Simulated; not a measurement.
Molecular dynamics of CH₆ClNSi₂ (part 6 of 6)

Continued. System: CH₆ClNSi₂, SMILES C=N[SiH]([SiH3])Cl. Method: RKS r2SCAN-D4/STO-3G. It belongs to a series of runs on one base structure; here: dynamics from the start.

Geometry of the input (Å):
```
C  -1.7238  1.4768  0.4926
N  -1.4225  0.2096  0.4878
Si -0.1777  -0.3456  -0.7015
Si 1.6100  -1.2125  0.3871
Cl 0.4345  1.2377  -1.9881
H  -2.4822  1.8415  1.2142
H  -1.2937  2.2583  -0.1742
H  -0.8522  -1.3036  -1.5603
H  2.5503  -1.7481  -0.5706
H  2.2614  -0.1941  1.1775
H  1.1613  -2.2771  1.2561
```

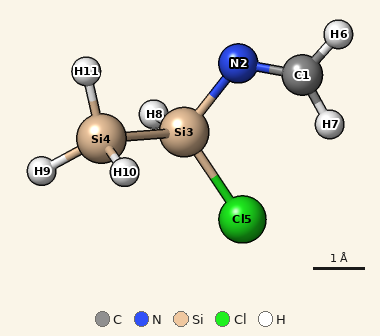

Figure 1. The geometry at step 388 of the log (ball-and-stick view, seen at a tilt; atoms are numbered from 1 in the order of the input).

**Trajectory as extended XYZ, continued**
```
11
Properties=species:S:1:pos:R:3:forces:R:3 step=376 time_fs=188.0 energy=-30549.77110 temperature=186.5
C    -1.6896    1.4846    0.4866   -0.1127  -1.3701   0.2303
N    -1.3977    0.2101    0.4268   -0.0200   0.4066   0.4415
Si   -0.1114   -0.3146   -0.7344    0.1438  -0.5993   0.4898
Si    1.6253   -1.3016    0.4793   -1.0328   0.2419   0.3062
Cl    0.3484    1.2923   -2.0214    0.3609   0.2236  -0.2266
H    -2.4316    1.8432    1.2119   -0.3385  -0.0504   0.2782
H    -1.2883    2.2564   -0.1559    0.6113   0.9140  -0.7172
H    -0.7867   -1.2823   -1.5900    0.1548   0.0062   0.0537
H     2.3362   -2.2648   -0.3215    0.0186  -0.0766  -0.1411
H     2.5820   -0.3737    1.0562   -0.2000   0.0142  -0.1658
H     0.9345   -2.0019    1.5807    0.4146   0.2899  -0.5489
11
Properties=species:S:1:pos:R:3:forces:R:3 step=382 time_fs=191.0 energy=-30549.67885 temperature=110.3
C    -1.6994    1.4824    0.4916    0.1256   0.4395  -0.8281
N    -1.3919    0.2032    0.4236   -0.4637   1.4011   0.8097
Si   -0.1128   -0.3134   -0.7218    0.4735  -0.4187   0.2912
Si    1.6230   -1.3042    0.4740   -1.3059   1.1353  -1.0633
Cl    0.3540    1.2926   -2.0253    0.3004   0.0336  -0.1149
H    -2.4646    1.8850    1.2151    0.3794  -0.7349  -0.2649
H    -1.3151    2.3210   -0.2008   -0.1092  -1.0977   0.7508
H    -0.7734   -1.2959   -1.5504   -0.0154  -0.1383  -0.1960
H     2.3301   -2.2277   -0.3144    0.5093  -0.7100  -0.7098
H     2.5233   -0.3786    1.0294    0.6740   0.8127   0.3379
H     0.9872   -1.9765    1.5229   -0.5681  -0.7226   0.9875
11
Properties=species:S:1:pos:R:3:forces:R:3 step=388 time_fs=194.0 energy=-30549.77421 temperature=192.5
C    -1.7084    1.4816    0.4914    0.2027  -0.1234  -0.8390
N    -1.3888    0.2046    0.4253   -0.5902   1.4736   0.9215
Si   -0.1128   -0.3135   -0.7083    0.4640  -0.4053  -0.1180
Si    1.6171   -1.3037    0.4658   -0.2024   0.7031  -0.8731
Cl    0.3603    1.2930   -2.0296    0.2291  -0.1507   0.0293
H    -2.4734    1.8701    1.2027    0.0807  -0.5724   0.0583
H    -1.3437    2.3102   -0.1954    0.1200  -0.7248   0.4295
H    -0.7600   -1.3195   -1.5254   -0.0298  -0.0150  -0.1866
H     2.3586   -2.2394   -0.3578   -0.1061   0.1325   0.0054
H     2.5107   -0.3256    1.0246    0.1505   0.1325   0.0076
H     1.0014   -2.0028    1.5340   -0.3184  -0.4502   0.5649
11
Properties=species:S:1:pos:R:3:forces:R:3 step=394 time_fs=197.0 energy=-30549.71994 temperature=149.4
C    -1.7164    1.4791    0.4859   -0.2350  -1.7474   0.3251
N    -1.3891    0.2145    0.4325   -0.2706   0.4863   0.7166
Si   -0.1115   -0.3149   -0.6951    0.1730  -0.4523  -0.5508
Si    1.6104   -1.3011    0.4551    0.3488  -0.0453   0.6573
Cl    0.3673    1.2931   -2.0337    0.1580  -0.3094   0.1871
H    -2.4776    1.8091    1.1964   -0.4628   0.0475   0.4659
H    -1.3575    2.2516   -0.1637    0.8020   1.2463  -1.0055
H    -0.7485   -1.3434   -1.5152    0.0415   0.2547  -0.0164
H     2.3801   -2.2426   -0.4031   -0.5459   0.6979   0.5289
H     2.5107   -0.2619    1.0204   -0.5098  -0.7533  -0.3860
H     0.9920   -2.0628    1.5865    0.5009   0.5750  -0.9223
11
Properties=species:S:1:pos:R:3:forces:R:3 step=400 time_fs=200.0 energy=-30549.79398 temperature=213.8
C    -1.7259    1.4672    0.4814   -0.3791   0.9829  -0.0711
N    -1.3910    0.2272    0.4442    0.3920  -1.2211   0.2696
Si   -0.1096   -0.3177   -0.6835   -0.0662  -0.2223  -0.6369
Si    1.6045   -1.2984    0.4462   -0.0982   0.1324   0.9198
Cl    0.3747    1.2924   -2.0375    0.0967  -0.4439   0.3445
H    -2.5116    1.7487    1.2203    0.1516   0.3151  -0.2781
H    -1.3177    2.2690   -0.1920   -0.2113  -0.0762   0.3768
H    -0.7345   -1.3475   -1.5078   -0.0381   0.2533  -0.0275
H     2.3611   -2.1937   -0.4103   -0.1013   0.1550   0.0453
H     2.4743   -0.2539    0.9876   -0.1514  -0.4318  -0.1258
H     1.0189   -2.0814    1.5717    0.4054   0.5566  -0.8166
```

Run time: the r2SCAN-D4/STO-3G dynamics run behind this (11 atoms in its input) took 18 min (wall time) on one thread of Intel Xeon at 2.7 GHz, with a peak memory of 0.11 GiB. The command was `dft run input.yaml --threads 1 --pin off --max-ram 2048MiB --backend cpu --events-out ev --progress --plain --runs-dir out`. The host was shared, so the time is rough. The program was a development build.
